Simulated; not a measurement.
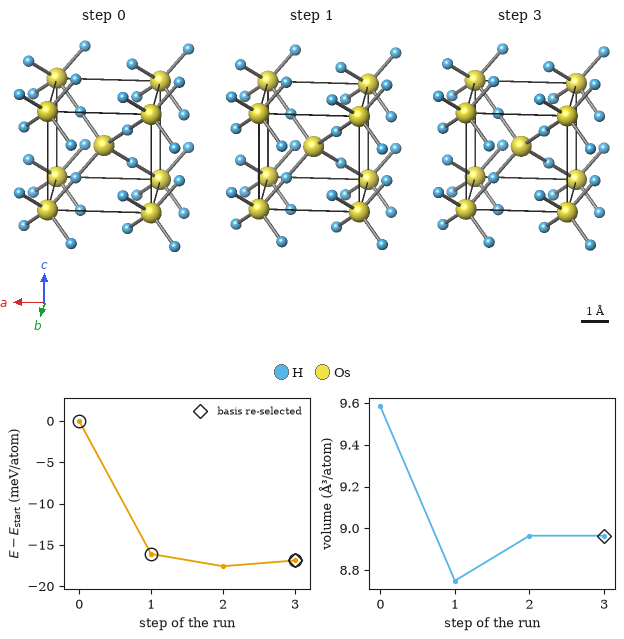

Frames of a relaxation of a crystal of H2Os (built on the cuprite_224 type) (coarse preliminary run), marked on the history of the run. A ball-and-stick model of the cell of the calculation, seen from a free direction.

Case: cuprite type (Pn-3m, No. 224).

Method: DFT PBE, scalar-relativistic, plane waves, PAW. Set-up: plane-wave cutoff 420 eV; k-point mesh 4 × 4 × 4; occupations gaussian; smearing width 0.1 eV; no spin polarisation; cell and atoms relaxed; force threshold 0.04 eV/Å; at most 70 steps.

### Describe the path.

The energy falls by 16.9 meV per atom in 2 accepted moves (3 points after the start). All forces vanish by symmetry, so only the cell relaxes. Pressure: −7.91 GPa at the start and −0.37 GPa at the end. The SCF was repeated once at an unchanged geometry on a basis and grid sized afresh for the cell, which shifted the energy by 0.7 meV per atom at most. The atoms keep their places relative to the cell (all moves are under 0.005 Å). The drawn cell changes as follows: a = b = c 3.860 → 3.775 Å (−2.2 %); the volume changes by −6.5 %. Some distances before and after: H–Os 1.671 → 1.635 Å. The space group stays Pn-3m (No. 224). Energy changes below include the shifts from bases selected anew. From step 0 to 1: volume −8.7 %, energy −16.1 meV per atom. From step 1 to 3: volume +2.5 %, energy −0.8 meV per atom.

Limits of the set-up: the k-point mesh may be coarse for a cell with partly filled bands.

The PBE cell relaxation behind this (6 atoms in its input) took 4.1 s of wall time on one thread of Intel Xeon Platinum 8375C (Ice Lake), with a peak memory of 0.35 GiB. The command was `dft run input.yaml --threads 1 --pin off --max-ram 2560MiB --backend cpu --events-out ev --progress --plain --runs-dir out`. The host was shared, and the program was a development build.
